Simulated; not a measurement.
# Y on Nb(110): change of the work function, part 2 of 4

Wanted: Δφ(θ) for Y/Nb(110), starting from the hollow site.

Plane-wave DFT, PBE, built-in PAW.

So far, work function, upper face (eV): step 2 (the clean slab) 4.49.

## 3. Adsorbate added, k-mesh 4×4×1, coverage 0.111 ML

System of this step: YNb36 (Y/Nb(110)). The cell holds 37 atoms: 36 Nb and 1 Y. Cell: a = 8.574 Å, b = 8.574 Å, c = 28.229 Å, α = 90.0°, β = 90.0°, γ = 70.5°. Vacuum lies along c.

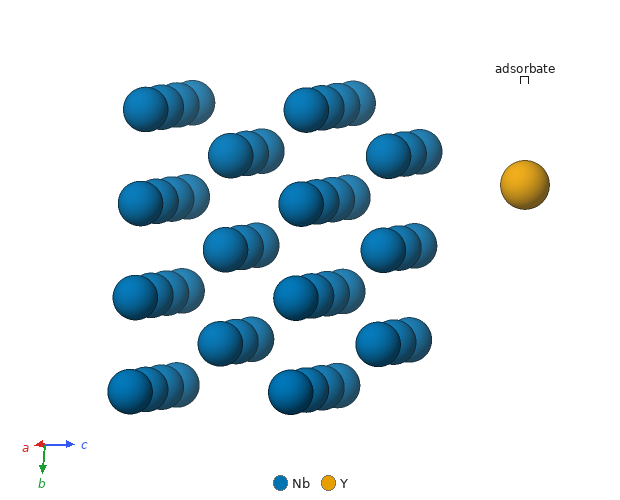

The cell of this step (niobium blue, yttrium orange). Some periodic images of atoms are drawn too.

The clean slab as it ended is repeated in the plane and the adsorbate is set on one face; the cell's size fixes the coverage, and the k-mesh shrinks with it to keep the sampling density about even. Adsorbate and upper layers relax, since the dipole depends on the height.

Contents of input.yaml:

```yaml
crystal:
  lattice:
    - [7.0003571337, -4.95, 0.0]
    - [7.0003571337, 4.95, 0.0]
    - [0.0, 0.0, 28.2294614088]
  atoms:
    - { symbol: Nb, position: [0.0, 0.0, 0.3188158594] }
    - { symbol: Nb, position: [0.1666666667, 0.1666666667, 0.40147604] }
    - { symbol: Nb, position: [0.0, 0.0, 0.4851697026] }
    - { symbol: Nb, position: [0.1666666667, 0.1666666667, 0.5648930405] }
    - { symbol: Nb, position: [0.0, 0.3333333333, 0.3188158594] }
    - { symbol: Nb, position: [0.1666666667, 0.5, 0.40147604] }
    - { symbol: Nb, position: [0.0, 0.3333333333, 0.4851697026] }
    - { symbol: Nb, position: [0.1666666667, 0.5, 0.5648930405] }
    - { symbol: Nb, position: [0.0, 0.6666666667, 0.3188158594] }
    - { symbol: Nb, position: [0.1666666667, 0.8333333333, 0.40147604] }
    - { symbol: Nb, position: [0.0, 0.6666666667, 0.4851697026] }
    - { symbol: Nb, position: [0.1666666667, 0.8333333333, 0.5648930405] }
    - { symbol: Nb, position: [0.3333333333, 0.0, 0.3188158594] }
    - { symbol: Nb, position: [0.5, 0.1666666667, 0.40147604] }
    - { symbol: Nb, position: [0.3333333333, 0.0, 0.4851697026] }
    - { symbol: Nb, position: [0.5, 0.1666666667, 0.5648930405] }
    - { symbol: Nb, position: [0.3333333333, 0.3333333333, 0.3188158594] }
    - { symbol: Nb, position: [0.5, 0.5, 0.40147604] }
    - { symbol: Nb, position: [0.3333333333, 0.3333333333, 0.4851697026] }
    - { symbol: Nb, position: [0.5, 0.5, 0.5648930405] }
    - { symbol: Nb, position: [0.3333333333, 0.6666666667, 0.3188158594] }
    - { symbol: Nb, position: [0.5, 0.8333333333, 0.40147604] }
    - { symbol: Nb, position: [0.3333333333, 0.6666666667, 0.4851697026] }
    - { symbol: Nb, position: [0.5, 0.8333333333, 0.5648930405] }
    - { symbol: Nb, position: [0.6666666667, 0.0, 0.3188158594] }
    - { symbol: Nb, position: [0.8333333333, 0.1666666667, 0.40147604] }
    - { symbol: Nb, position: [0.6666666667, 0.0, 0.4851697026] }
    - { symbol: Nb, position: [0.8333333333, 0.1666666667, 0.5648930405] }
    - { symbol: Nb, position: [0.6666666667, 0.3333333333, 0.3188158594] }
    - { symbol: Nb, position: [0.8333333333, 0.5, 0.40147604] }
    - { symbol: Nb, position: [0.6666666667, 0.3333333333, 0.4851697026] }
    - { symbol: Nb, position: [0.8333333333, 0.5, 0.5648930405] }
    - { symbol: Nb, position: [0.6666666667, 0.6666666667, 0.3188158594] }
    - { symbol: Nb, position: [0.8333333333, 0.8333333333, 0.40147604] }
    - { symbol: Nb, position: [0.6666666667, 0.6666666667, 0.4851697026] }
    - { symbol: Nb, position: [0.8333333333, 0.8333333333, 0.5648930405] }
    - { symbol: "Y", position: [0.28, 0.28, 0.6811841406] }
kpoints:
  mp_grid: { grid: [4, 4, 1] }
hamiltonian:
  xc: pbe
scf:
  occupations: { method: fermi_dirac, width: 0.1 }
  convergence: { dr2_threshold: 1.0e-08 }
efield:
  axis: 3
  dipole_correction: true
  ramp_position: 0.97
  ramp_width: 0.06
relax:
  f_tol: 0.02
  max_steps: 60
  constraints:
    - { sites: [0, 1, 4, 5, 8, 9, 12, 13, 16, 17, 20, 21, 24, 25, 28, 29, 32, 33] }
output:
  write_potential: true
  write_density: true
  volumetric_format: npy
```

Launch:

```console
$ dft run input.yaml --threads 4 --pin off --max-ram 16384MiB --backend cpu --events-out ev --progress --plain --runs-dir out
```

Numbers of over 12 decimals in the logs are rounded to 6 here.

The program printed:

```text
[...]
Crystal: 37 atoms, lattice volume = 1956.401 Å³
Basis set: ecut = 420 eV, 38309 PW (Γ), exchange–correlation on 120×120×384 points (8 copies of the dense FFT grid, shifted against one another)
Bands: 288, of which v1, the nominal top of the filled ones, is band 240 counted from 1 (239 counted from 0)
Symmetry: 2 space group operations
[...]
k-points: 7 of 16 (time reversal used)
[...]
SCF iter   1: F=—  HF=-167713.101782 eV  |F-HF|=—  |Δ(HF+E_count)|=         —  Δρ=9.07e-3  dr2=3.16e1  ethr=1.77e-3  p=0.594 e·Å  D=5.50e-2 V/Å  ΔV_dip=-1.55 eV  dr2_dipole=5.48e-2  V_vac-E_F(+/−)=3.32/4.87 eV  ⟨swp⟩=11.6  Hψ=10186  notcnv=0
[...]
SCF iter  10: F=-167712.172780 eV  HF=-167712.172780 eV  |F-HF|=6.46e-9  |Δ(HF+E_count)|=   3.24e-8  Δρ=3.87e-7  dr2=7.28e-9  ethr=2.09e-12  p=0.594 e·Å  D=5.50e-2 V/Å  ΔV_dip=-1.55 eV  dr2_dipole=5.48e-11  V_vac-E_F(+/−)=2.97/4.52 eV  ⟨swp⟩=11.7  Hψ=14698  notcnv=0
SCF 1 converged in 10 iterations: F = -167712.172780 eV  dr2 = 7.28e-9
[...]
relax step   1: F+E_penalty+E_count = -167712.17277959 eV  Δ(F+E_penalty+E_count) = +0.000e0 eV  max|allowed force component| = 2.252e0 eV/Å  Δτ_max = 0.0000 Å  (10 SCF iters, accepted)
[...]
SCF iter  10: F=-167712.695748 eV  HF=-167712.695748 eV  |F-HF|=2.44e-9  |Δ(HF+E_count)|=   2.46e-8  Δρ=2.10e-7  dr2=1.82e-9  ethr=1.00e-12  p=0.638 e·Å  D=5.90e-2 V/Å  ΔV_dip=-1.67 eV  dr2_dipole=3.47e-10  V_vac-E_F(+/−)=2.86/4.52 eV  ⟨swp⟩=10.6  Hψ=13402  notcnv=0
SCF 2 converged in 10 iterations: F = -167712.695748 eV  dr2 = 1.82e-9
relax step   2: F+E_penalty+E_count = -167712.69574811 eV  Δ(F+E_penalty+E_count) = -5.230e-1 eV  max|allowed force component| = 2.298e0 eV/Å  Δτ_max = 0.1918 Å  (10 SCF iters, accepted)
SCF iter   1: F=—  HF=-167713.208523 eV  |F-HF|=—  |Δ(HF+E_count)|=         —  Δρ=2.61e-3  dr2=1.24e0  ethr=1.34e-3  p=0.638 e·Å  D=5.90e-2 V/Å  ΔV_dip=-1.67 eV  dr2_dipole=2.74e-1  V_vac-E_F(+/−)=2.86/4.53 eV  ⟨swp⟩=4.3  Hψ=3720  notcnv=0
[...]
SCF iter  10: F=-167713.153384 eV  HF=-167713.153384 eV  |F-HF|=1.86e-9  |Δ(HF+E_count)|=   1.92e-8  Δρ=2.91e-7  dr2=2.58e-9  ethr=2.09e-12  p=0.652 e·Å  D=6.03e-2 V/Å  ΔV_dip=-1.70 eV  dr2_dipole=4.03e-10  V_vac-E_F(+/−)=2.82/4.52 eV  ⟨swp⟩=10.1  Hψ=12701  notcnv=0
SCF 3 converged in 10 iterations: F = -167713.153384 eV  dr2 = 2.58e-9
relax step   3: F+E_penalty+E_count = -167713.15338398 eV  Δ(F+E_penalty+E_count) = -4.576e-1 eV  max|allowed force component| = 1.976e0 eV/Å  Δτ_max = 0.1907 Å  (10 SCF iters, accepted)
[...]
relax step   4: F+E_penalty+E_count = -167713.48892535 eV  Δ(F+E_penalty+E_count) = -3.355e-1 eV  max|allowed force component| = 1.220e0 eV/Å  Δτ_max = 0.1962 Å  (10 SCF iters, accepted)
[...]
relax step   5: F+E_penalty+E_count = -167713.67178792 eV  Δ(F+E_penalty+E_count) = -1.829e-1 eV  max|allowed force component| = 3.150e-1 eV/Å  Δτ_max = 0.1984 Å  (10 SCF iters, accepted)
[...]
relax step   6: F+E_penalty+E_count = -167713.75028999 eV  Δ(F+E_penalty+E_count) = -7.850e-2 eV  max|allowed force component| = 2.480e-1 eV/Å  Δτ_max = 0.2000 Å  (9 SCF iters, accepted)
[...]
relax step   7: F+E_penalty+E_count = -167713.78505049 eV  Δ(F+E_penalty+E_count) = -3.476e-2 eV  max|allowed force component| = 2.096e-1 eV/Å  Δτ_max = 0.2000 Å  (9 SCF iters, accepted)
[...]
relax step   8: F+E_penalty+E_count = -167713.80378513 eV  Δ(F+E_penalty+E_count) = -1.873e-2 eV  max|allowed force component| = 1.200e-1 eV/Å  Δτ_max = 0.2000 Å  (9 SCF iters, accepted)
[...]
relax step   9: F+E_penalty+E_count = -167713.80963150 eV  Δ(F+E_penalty+E_count) = -5.846e-3 eV  max|allowed force component| = 1.352e-2 eV/Å  Δτ_max = 0.1347 Å  (9 SCF iters, accepted)
SCF iter   1: F=—  HF=-167713.810149 eV  |F-HF|=—  |Δ(HF+E_count)|=         —  Δρ=5.28e-4  dr2=1.16e-2  ethr=3.14e-5  p=0.544 e·Å  D=5.04e-2 V/Å  ΔV_dip=-1.42 eV  dr2_dipole=3.57e-5  V_vac-E_F(+/−)=3.11/4.53 eV  ⟨swp⟩=4.0  Hψ=3689  notcnv=0
[...]
SCF iter   8: F=-167713.809931 eV  HF=-167713.809931 eV  |F-HF|=7.16e-9  |Δ(HF+E_count)|=   2.57e-8  Δρ=2.22e-7  dr2=9.90e-10  ethr=2.09e-12  p=0.544 e·Å  D=5.03e-2 V/Å  ΔV_dip=-1.42 eV  dr2_dipole=3.30e-11  V_vac-E_F(+/−)=3.11/4.53 eV  ⟨swp⟩=10.1  Hψ=13009  notcnv=0
SCF 10 converged in 8 iterations: F = -167713.809931 eV  dr2 = 9.90e-10
[...]
relax step  10: F+E_penalty+E_count = -167713.80993126 eV  Δ(F+E_penalty+E_count) = -2.998e-4 eV  max|allowed force component| = 1.128e-2 eV/Å  Δτ_max = 0.0566 Å  (8 SCF iters, accepted)
NSCF: frozen V_eff on 7 k-points
the band table was solved once a step of the walk had ended and its energy, with any forces and stress, was formed, with the checks that follow a solve (7619 applications of the Hamiltonian). They found nothing against the state; the energy, forces and stress were not computed again (output.eigenvalues in the input reference)
SCF converged after 8 iterations
Free energy (F): -167713.809931 eV
[...]
Internal energy: -167712.230308 eV  (E = F + TS)
E sigma→0 (E₀):  -167713.020119 eV
Entropy (-TS):   -1.579624 eV (-42.693 meV/atom)
Fermi energy:    3.719571 eV
Dipole field:    D = 0.050274 V/Å  (p = 0.543552 e·Å, saw-weighted, corrected)
Work function:   Φ+ = 3.1075 eV   Φ− = 4.5268 eV
[...]
--- Forces (eV/Å), atoms counted from 1 ---
  atom   1  Nb    -0.01024654     0.00000000     0.34871053
  atom   2  Nb    -0.05833739     0.00000000    -0.37962662
  atom   3  Nb     0.00924196     0.00000000     0.00403007
  atom   4  Nb     0.00087565     0.00000000    -0.00743536
  atom   5  Nb    -0.01205919    -0.02453151     0.32847009
  atom   6  Nb     0.00056339    -0.04199714    -0.34727741
  atom   7  Nb     0.00492390     0.00082512    -0.00285039
  atom   8  Nb     0.00097990    -0.00298239    -0.00271088
  atom   9  Nb    -0.00004341     0.00751767     0.33086855
  atom  10  Nb     0.03068185     0.01752464    -0.28707174
  atom  11  Nb     0.00166899     0.00076888     0.00294212
  atom  12  Nb    -0.00192801    -0.00173323     0.00048215
  atom  13  Nb    -0.01205919     0.02453151     0.32847009
  atom  14  Nb     0.00056339     0.04199714    -0.34727741
  atom  15  Nb     0.00492390    -0.00082512    -0.00285039
  atom  16  Nb     0.00097990     0.00298239    -0.00271088
  atom  17  Nb    -0.00025608     0.00000000     0.33250899
  atom  18  Nb     0.06005675     0.00000000    -0.38044415
  atom  19  Nb    -0.00843461     0.00000000    -0.00140659
  atom  20  Nb     0.00104731     0.00000000    -0.00693253
  atom  21  Nb     0.01229291    -0.02425002     0.32847865
  atom  22  Nb    -0.02897468    -0.01843984    -0.28594017
  atom  23  Nb    -0.00308794     0.00182658    -0.00039317
  atom  24  Nb    -0.00022664     0.00078236     0.00188548
  atom  25  Nb    -0.00004341    -0.00751767     0.33086855
  atom  26  Nb     0.03068185    -0.01752464    -0.28707174
  atom  27  Nb     0.00166899    -0.00076888     0.00294212
  atom  28  Nb    -0.00192801     0.00173323     0.00048215
  atom  29  Nb     0.01229291     0.02425002     0.32847865
  atom  30  Nb    -0.02897468     0.01843984    -0.28594017
  atom  31  Nb    -0.00308794    -0.00182658    -0.00039317
  atom  32  Nb    -0.00022664    -0.00078236     0.00188548
  atom  33  Nb     0.01001326     0.00000000     0.34946344
  atom  34  Nb    -0.00022274     0.00000000    -0.40005475
  atom  35  Nb    -0.01006016     0.00000000    -0.00552518
  atom  36  Nb    -0.00056488     0.00000000     0.00167974
  atom  37  Y     -0.00272212     0.00000000     0.01127508
  max |Σ_I F_I| component: 2.75e-5 eV/Å
--- Band table (eV; the first three rows and the last of 7) ---
  k-point 0: bands = [... 236 lower, 3.8548, 3.8597, 3.8867, 3.9313, 3.9493, 3.9494, 4.0067, 4.0314, ... 44 higher]
  k-point 1: bands = [... 236 lower, 3.6574, 3.6918, 3.7456, 3.7704, 3.8138, 3.8468, 3.8596, 3.9761, ... 44 higher]
  k-point 2: bands = [... 236 lower, 3.5255, 3.5864, 3.6236, 3.6589, 3.7253, 3.7561, 3.8176, 3.8753, ... 44 higher]
  k-point 6: bands = [... 236 lower, 3.5231, 3.5304, 3.5751, 3.5813, 3.6671, 3.6684, 3.6964, 3.7279, ... 44 higher]
--- Relaxed structure (10 steps of the walk, 10 accepted, 0 SCFs on fresh bases) ---
  F+E_penalty+E_count = -167713.80993126 eV   max|allowed force component| = 1.128e-2 eV/Å
  atoms:
    - { symbol: Nb, position: [0.0, 0.0, 0.3188158594] }
    - { symbol: Nb, position: [0.166667, 0.166667, 0.401476] }
    - { symbol: Nb, position: [-0.000571649, -0.000571649, 0.485361] }
    - { symbol: Nb, position: [0.161898, 0.161898, 0.565789] }
    - { symbol: Nb, position: [2.7755575615628914e-17, 0.333333, 0.3188158594] }
    - { symbol: Nb, position: [0.1666666667, 0.5, 0.401476] }
    - { symbol: Nb, position: [-0.00093298, 0.331339, 0.485007] }
    - { symbol: Nb, position: [0.163644, 0.503049, 0.562505] }
    - { symbol: Nb, position: [5.551115123125783e-17, 0.666667, 0.3188158594] }
    - { symbol: Nb, position: [0.166667, 0.833333, 0.401476] }
    - { symbol: Nb, position: [-0.00106099, 0.667755, 0.484439] }
    - { symbol: Nb, position: [0.167324, 0.830587, 0.566654] }
    - { symbol: Nb, position: [0.333333, 2.7755575615628914e-17, 0.3188158594] }
    - { symbol: Nb, position: [0.5, 0.1666666667, 0.401476] }
    - { symbol: Nb, position: [0.331339, -0.00093298, 0.485007] }
    - { symbol: Nb, position: [0.503049, 0.163644, 0.562505] }
    - { symbol: Nb, position: [0.3333333333, 0.3333333333, 0.3188158594] }
    - { symbol: Nb, position: [0.500000, 0.500000, 0.401476] }
    - { symbol: Nb, position: [0.333408, 0.333408, 0.484573] }
    - { symbol: Nb, position: [0.504909, 0.504909, 0.565737] }
    - { symbol: Nb, position: [0.3333333333, 0.666667, 0.3188158594] }
    - { symbol: Nb, position: [0.500000, 0.833333, 0.401476] }
    - { symbol: Nb, position: [0.335346, 0.667668, 0.484998] }
    - { symbol: Nb, position: [0.499423, 0.836203, 0.566644] }
    - { symbol: Nb, position: [0.666667, 5.551115123125783e-17, 0.3188158594] }
    - { symbol: Nb, position: [0.833333, 0.166667, 0.401476] }
    - { symbol: Nb, position: [0.667755, -0.00106099, 0.484439] }
    - { symbol: Nb, position: [0.830587, 0.167324, 0.566654] }
    - { symbol: Nb, position: [0.666667, 0.3333333333, 0.3188158594] }
    - { symbol: Nb, position: [0.833333, 0.500000, 0.401476] }
    - { symbol: Nb, position: [0.667668, 0.335346, 0.484998] }
    - { symbol: Nb, position: [0.836203, 0.499423, 0.566644] }
    - { symbol: Nb, position: [0.6666666667, 0.6666666667, 0.3188158594] }
    - { symbol: Nb, position: [0.833333, 0.833333, 0.401476] }
    - { symbol: Nb, position: [0.667307, 0.667307, 0.485405] }
    - { symbol: Nb, position: [0.833426, 0.833426, 0.566194] }
    - { symbol: Y, position: [0.334001, 0.334001, 0.646933] }
```

It took 27 min on 4 threads of Arm Neoverse V2, shared host; peak memory 10 GiB.

Relaxation path:

```
step  energy less that of the first step (eV)  largest force component (eV/Å)
   1                                   0.0000                          2.2525
   2                                  -0.5230                          2.2975
   3                                  -0.9806                          1.9762
   4                                  -1.3161                          1.2199
   5                                  -1.4990                          0.3150
   6                                  -1.5775                          0.2480
   7                                  -1.6123                          0.2096
   8                                  -1.6310                          0.1200
   9                                  -1.6369                          0.0135
  10                                  -1.6372                          0.0113
```

Forces are held to the 2 operations that the run works with; a distortion that breaks them can't arise in this run.

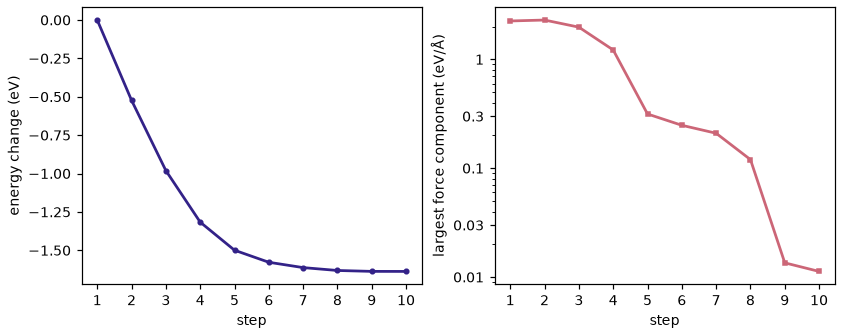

Energy and largest force along the relaxation.

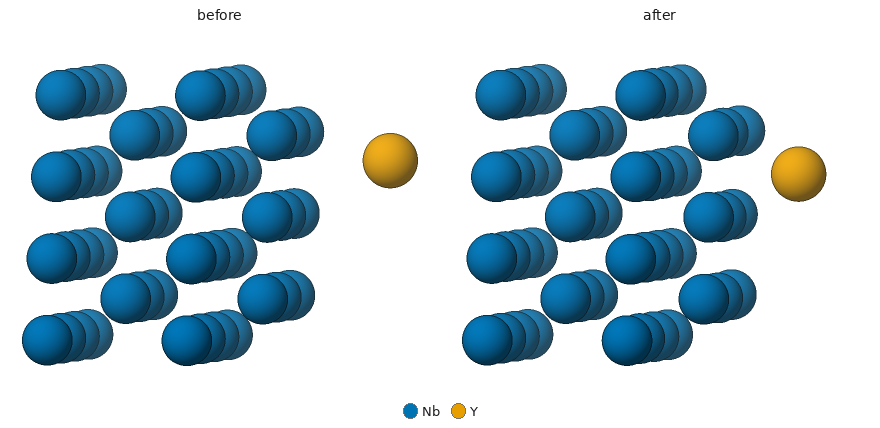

Before and after, at one scale.

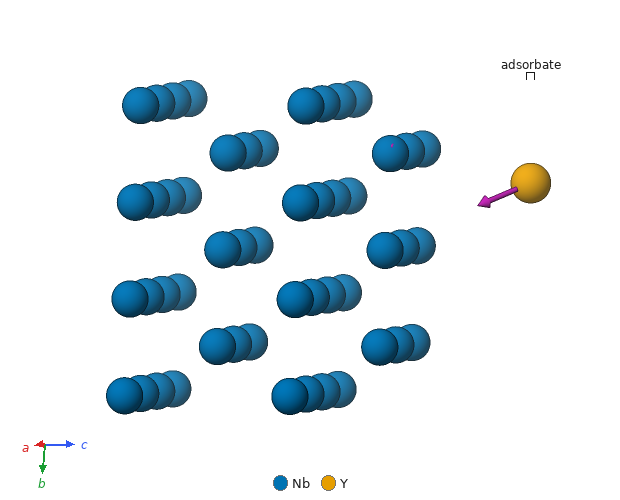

Displacements in the relaxation, scaled; the longest in the cell stands for 1.23 Å. Some periodic images of atoms are drawn too.

The atoms that moved most (Å):

```
atom      dx      dy      dz  length
 Y37   0.756   0.000  -0.967   1.227
 Nb8   0.000   0.030  -0.067   0.074
Nb16   0.000  -0.030  -0.067   0.074
Nb20   0.069   0.000   0.024   0.073
 Nb4  -0.067   0.000   0.025   0.071
Nb24   0.016   0.017   0.049   0.055
Nb32   0.016  -0.017   0.049   0.055
Nb28  -0.015   0.017   0.050   0.054
```

Final coordinates:

```cif
data_structure
_symmetry_space_group_name_H-M 'P 1'
_symmetry_Int_Tables_number 1
_cell_length_a 8.5737
_cell_length_b 8.5737
_cell_length_c 28.2295
_cell_angle_alpha 90.000
_cell_angle_beta 90.000
_cell_angle_gamma 70.529
_cell_volume 1956.40
loop_
_atom_site_label
_atom_site_type_symbol
_atom_site_fract_x
_atom_site_fract_y
_atom_site_fract_z
_atom_site_occupancy
Nb1 Nb 0.00000 0.00000 0.31882 1
Nb2 Nb 0.16667 0.16667 0.40148 1
Nb3 Nb 0.99943 0.99943 0.48536 1
Nb4 Nb 0.16190 0.16190 0.56579 1
Nb5 Nb 0.00000 0.33333 0.31882 1
Nb6 Nb 0.16667 0.50000 0.40148 1
Nb7 Nb 0.99907 0.33134 0.48501 1
Nb8 Nb 0.16364 0.50305 0.56251 1
Nb9 Nb 0.00000 0.66667 0.31882 1
Nb10 Nb 0.16667 0.83333 0.40148 1
Nb11 Nb 0.99894 0.66775 0.48444 1
Nb12 Nb 0.16732 0.83059 0.56665 1
Nb13 Nb 0.33333 0.00000 0.31882 1
Nb14 Nb 0.50000 0.16667 0.40148 1
Nb15 Nb 0.33134 0.99907 0.48501 1
Nb16 Nb 0.50305 0.16364 0.56251 1
Nb17 Nb 0.33333 0.33333 0.31882 1
Nb18 Nb 0.50000 0.50000 0.40148 1
Nb19 Nb 0.33341 0.33341 0.48457 1
Nb20 Nb 0.50491 0.50491 0.56574 1
Nb21 Nb 0.33333 0.66667 0.31882 1
Nb22 Nb 0.50000 0.83333 0.40148 1
Nb23 Nb 0.33535 0.66767 0.48500 1
Nb24 Nb 0.49942 0.83620 0.56664 1
Nb25 Nb 0.66667 0.00000 0.31882 1
Nb26 Nb 0.83333 0.16667 0.40148 1
Nb27 Nb 0.66775 0.99894 0.48444 1
Nb28 Nb 0.83059 0.16732 0.56665 1
Nb29 Nb 0.66667 0.33333 0.31882 1
Nb30 Nb 0.83333 0.50000 0.40148 1
Nb31 Nb 0.66767 0.33535 0.48500 1
Nb32 Nb 0.83620 0.49942 0.56664 1
Nb33 Nb 0.66667 0.66667 0.31882 1
Nb34 Nb 0.83333 0.83333 0.40148 1
Nb35 Nb 0.66731 0.66731 0.48541 1
Nb36 Nb 0.83343 0.83343 0.56619 1
Y37 Y 0.33400 0.33400 0.64693 1
```

Numbers from this step:

```
energy at zero smearing        : -167713.0201 eV
work function, upper face      : 3.108 eV
work function, lower face      : 4.527 eV
dipole along the normal        : 0.5436 e·Å
step between the vacuum levels : -1.419 eV
```

Running mean over 2.333 Å of the planar mean; the ramp of the sawtooth is left out. Electron's electrostatic potential energy less the Fermi level against z:

```
z (Å)  electron's electrostatic potential energy less the Fermi level (eV)
    4                                                                 4.52
    5                                                                 4.51
    6                                                                 4.34
    7                                                                 2.78
    8                                                                -5.88
    9                                                                -11.0
   10                                                                -11.0
   11                                                                -10.9
   12                                                                -10.8
   13                                                                -10.8
   14                                                                -11.1
   15                                                                -11.6
   16                                                                -11.0
   17                                                                -6.21
   18                                                                0.879
   19                                                                 1.95
   20                                                                 2.80
   21                                                                 3.07
   22                                                                 3.10
   23                                                                 3.11
   24                                                                 3.11
   25                                                                 3.11
```

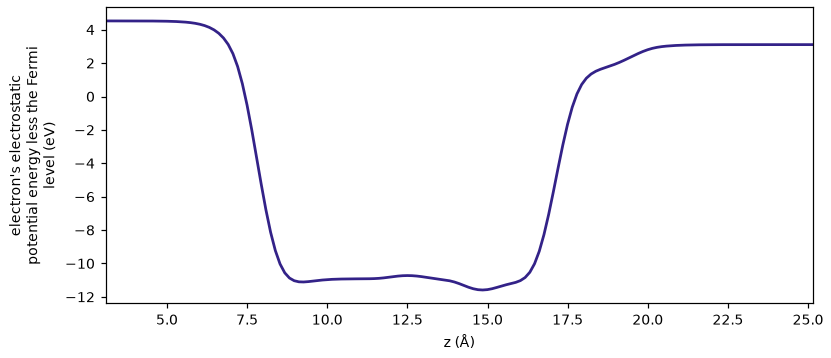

Electron's electrostatic potential energy less the Fermi level, plotted against z.

The relaxation took 10 steps and lowered the energy by 1.6 eV; the largest force on the free atoms ends at 0.011 eV/Å.

The covered face has 3.11 eV, -1.38 eV against the clean one; the bare back face has moved by -0.00 eV, a measure of how thin the slab is.

(Part 2 of 4 ends here.)

[Logs are printed without paths, hosts, clocks, repeated set-up lines and the standing remarks that a program may print on its own settings, such as how far it seeks lower states.]

[Hosts, paths, dates, database ids (printed as entryN), source tags and the programs' standing remarks are cut or masked in the printed files.]

[Maps of the electrostatic potential energy from the program leave out the sawtooth potential of an applied field or a dipole correction, so their vacuum need not be flat; planar profiles and work functions include it.]
